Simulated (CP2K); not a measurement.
# How bonds meet in amorphous Al₂O₃

Amorphous Al₂O₃ at 3.18 g/cm³. The cell comes from a melt at 4000 K, run with the pair potential of Pedone and co-workers (2006) and cooled to 300 K at 60 K/ps. After that cell and atoms were relaxed with PBE in CP2K, which took the density from 3.05 to 3.18 g/cm³.

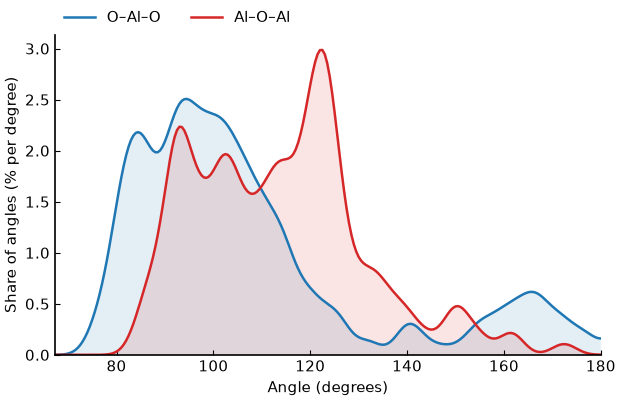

The O–Al–O angles average 107.3° with a standard deviation of 25.1°; 14 of the 30 Al atoms have four neighbours, 12 five and 4 six, counted to 2.3 Å. The Al–O–Al angles average 114.0° with a standard deviation of 17.6°. The curves are smoothed by 2.5°.

Unless a measurement is named, the values are calculated.

Run time: 21 min on 4 MPI ranks of Arm Neoverse V2, shared host (CP2K, relaxation, PBE, Al2O3, 75 atoms, k-mesh 1×1×1, basis DZVP-MOLOPT-SR-GTH).
